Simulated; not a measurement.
# CH4N2: the cost of one run

The runs use an electronic-structure code, Gaussian basis; PBE0-D4/def2-TZVP structures, single points in def2-TZVPP, no counterpoise correction.

Levels: SPW92, PBE-D4, BLYP-D4, r2SCAN-D4, B97M-V, PBE0-D4, B3LYP-D4, r2SCAN0-D4, BHLYP-D4, CAM-B3LYP-D4, wB97X-V, wB97M-V, B2PLYP, PBE-QIDH, RPA on PBE, Hartree-Fock, MP2, CCSD, CCSD(T).

Cores are frozen in the correlated methods. B3LYP uses VWN-RPA correlation. B2PLYP carries no dispersion term here.

94 further runs of the same task are left out: 94 set aside as unsound or not needed.

## Step 1: Where the work starts

The complex: 10 atoms, charge 0, spin multiplicity 1.

Atoms are counted from 1 here; the program's logs count them from 0.

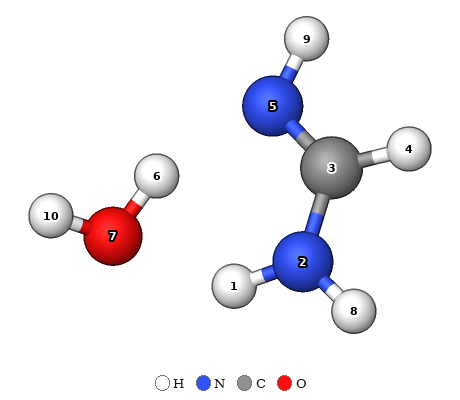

As it starts; hydrogen white, nitrogen blue, carbon grey, oxygen red; atoms are numbered from 1 in the order of the file.

Geometry (Å):

```xyz
10
charge 0, multiplicity 1
H     0.2885   -1.1944    0.3170
N     1.0957   -0.6162    0.1032
C     0.8739    0.6400   -0.3247
H     1.7811    1.1745   -0.6248
N    -0.2937    1.1601   -0.3560
H    -1.4929   -0.1686    0.0807
O    -1.7378   -1.0842    0.3494
H     1.9966   -1.0361   -0.0157
H    -0.2678    2.1152   -0.6876
H    -2.2436   -0.9905    1.1586
```

Its parts: CH4N2 holds atoms 1, 2, 3, 4, 5, 8, 9; H2O holds atoms 6, 7, 10. Each part counts its atoms afresh in its own runs.

## Step 2: Relaxing CH4N2 alone

The input, relax-a/in.yaml:

```yaml
crystal:
  periodic: [false, false, false]
  atoms:
    - {symbol: H, position_ang: [0.288470, -1.194403, 0.317042]}
    - {symbol: N, position_ang: [1.095691, -0.616159, 0.103196]}
    - {symbol: C, position_ang: [0.873945, 0.639989, -0.324737]}
    - {symbol: H, position_ang: [1.781083, 1.174463, -0.624846]}
    - {symbol: N, position_ang: [-0.293737, 1.160054, -0.355990]}
    - {symbol: H, position_ang: [1.996632, -1.036101, -0.015725]}
    - {symbol: H, position_ang: [-0.267783, 2.115229, -0.687553]}
basis:
  gaussian: {orbitals: def2-TZVP}
hamiltonian: {xc: pbe0, dispersion: d4}
relax: {f_tol: 0.005, max_steps: 200}
```

Launch:

```console
> dft run in.yaml --threads 4 --pin off --events-out ev --progress --plain --max-ram 9574MiB
```

**Question.** How long does this run take on 4 threads of AMD EPYC 9R45, shared host?

About 4.1 s.
